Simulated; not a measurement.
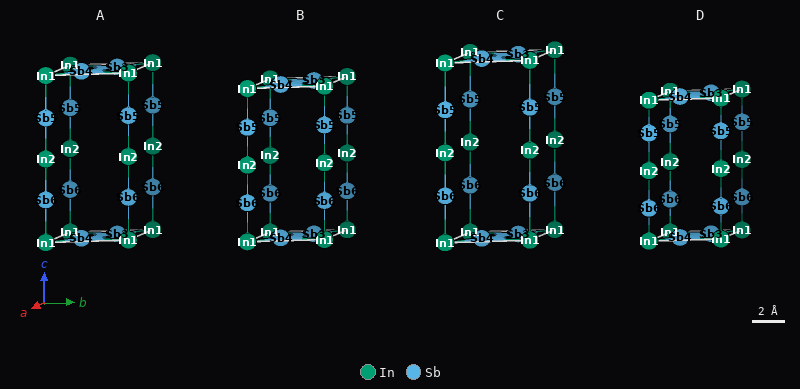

4 geometries from one relaxation of a crystal of InSb2 (a generated structure, set up in P6/mmm) (coarse preliminary run), in shuffled order. A ball-and-stick model of the cell of the calculation, seen slightly off an axis.

All numbers below come from an electronic-structure code, DFT PBE, scalar-relativistic, plane waves, PAW. Settings: plane-wave cutoff 420 eV; k-point mesh 6 × 6 × 2; occupations gaussian; smearing width 0.1 eV; no spin polarisation; cell and atoms relaxed; force threshold 0.04 eV/Å; at most 70 steps.

> Order the frames from highest to lowest energy.

D, B, A, C. They are steps 0, 2, 4, 10, at +14.847 eV per cell of the calculation, +3.685 eV per cell of the calculation, +0.683 eV per cell of the calculation relative to the last. Over 8 accepted moves (10 points after the start) the energy falls by 14.847 eV per cell of the calculation. Largest force component: 15 eV/Å at the start, 0.0046 eV/Å at the end. Pressure: 56.43 GPa at the start and 0.10 GPa at the end. The SCF was repeated twice at an unchanged geometry on a basis and grid sized afresh for the cell, which shifted the energy by 0.400 eV per cell of the calculation at most. The largest moves relative to the cell, 0.32 Å, are those of Sb5 and Sb6. Sb6 goes along +c. In stays in place. Cell: a = b 4.625 → 5.444 Å (+17.7 %), c 8.896 → 11.348 Å (+27.6 %). Volume +76.8 %. Near-neighbour distances that change, for instance: In1–Sb5 2.075 → 2.962 Å, In1–Sb3 2.670 → 3.143 Å, Sb3–Sb4 2.670 → 3.143 Å, In2–Sb5 2.373 → 2.712 Å. The space group stays P6/mmm (No. 191). The run took 89 s on 1 thread of Arm Neoverse V2, on a shared host, peak memory 0.57 GiB.
